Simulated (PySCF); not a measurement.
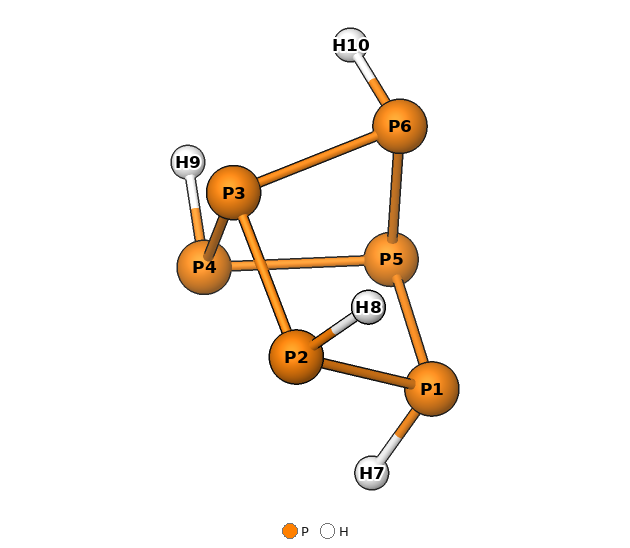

The computed structure is the end point of a GFN2-xTB optimisation. No frequency run is at hand to confirm it as a minimum. Properties computed with B3LYP/pcJ-1 indirect spin-spin coupling, non-relativistic, gas phase (PySCF 2.14.0). Isotopes: 1H, 31P.

Give the spin–spin coupling constants of these pairs, with the number of bonds between them: P1/H7, P1/P2, P1/P5, P1/P3, P3/H8, P5/H10, P5/H9, P4/H10.

```json
{"pair": "P1, H7", "bonds apart": "1", "J (Hz)": "185.6"}
{"pair": "P1, P2", "bonds apart": "1", "J (Hz)": "−198.4"}
{"pair": "P1, P5", "bonds apart": "1", "J (Hz)": "−221.4"}
{"pair": "P1, P3", "bonds apart": "2", "J (Hz)": "32.9"}
{"pair": "P3, H8", "bonds apart": "2", "J (Hz)": "15.4"}
{"pair": "P5, H10", "bonds apart": "2", "J (Hz)": "25.1"}
{"pair": "P5, H9", "bonds apart": "2", "J (Hz)": "21.0"}
{"pair": "P4, H10", "bonds apart": "3", "J (Hz)": "−3.2"}
```

The geometry is semi-empirical. Around P such bond lengths and angles can be off by a tenth of an ångström or more and by several degrees, and values that hang on the shape move with them.

Time and hardware: the B3LYP/pcJ-1 indirect spin-spin coupling run behind this (10 atoms in its input) took 75 s (wall time) on one thread of Intel Xeon Platinum 8488C, with a peak memory of 1 GiB. The host was shared with other jobs, which can slow a run.
